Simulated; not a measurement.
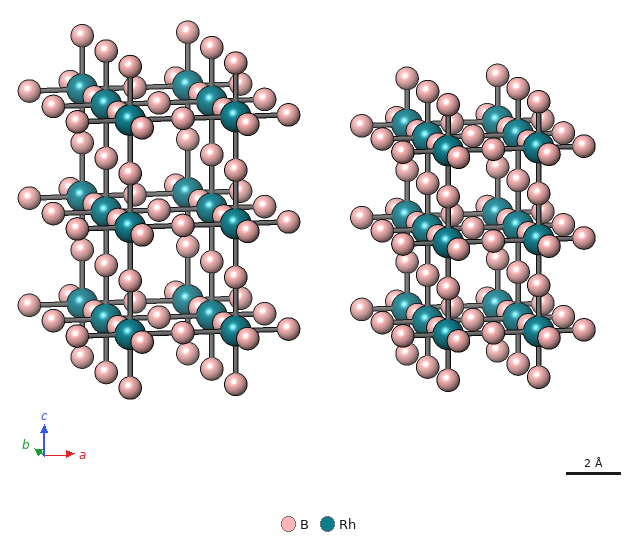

Two geometries of solid B₃Rh (a generated structure, set up in Pm-3m) (coarse preliminary run), drawn at one scale. One is the start of a relaxation, the other its converged end. The picture is a ball-and-stick view of the cell of the calculation, repeated 1 × 2 × 2 with one cell outlined, seen slightly off an axis.

Theory: DFT PBE, scalar-relativistic, plane waves, PAW. Settings: plane-wave cutoff 420 eV; k-point mesh 6 × 6 × 6; occupations gaussian; smearing width 0.1 eV; no spin polarisation; cell and atoms relaxed; force threshold 0.04 eV/Å; at most 70 steps.

> Which of the two is the end point?

The left one is the relaxed one. After 7 accepted moves (9 points after the start) the energy has fallen by 1773 meV per atom. All forces vanish by symmetry, so only the cell relaxes. The pressure goes from 133.80 to 0.02 GPa. At 2 points the geometry stayed and the basis and grid were re-selected for the new cell (energy shift of 50.2 meV per atom at most each time). The atoms keep their places relative to the cell (all moves are under 0.005 Å). The volume changes by +58.8 %, with a = b = c 3.455 → 4.031 Å (+16.7 %). Some distances before and after: B–Rh 1.728 → 2.016 Å. The space group stays Pm-3m (No. 221).

Timing: the PBE cell relaxation behind this (4 atoms in its input) took 10 s (wall time) on one thread of Intel Xeon Platinum 8375C (Ice Lake), with a peak memory of 0.39 GiB. The command was `dft run input.yaml --threads 1 --pin off --max-ram 2560MiB --backend cpu --events-out ev --progress --plain --runs-dir out`. The host was shared with other jobs. The program was a development build.
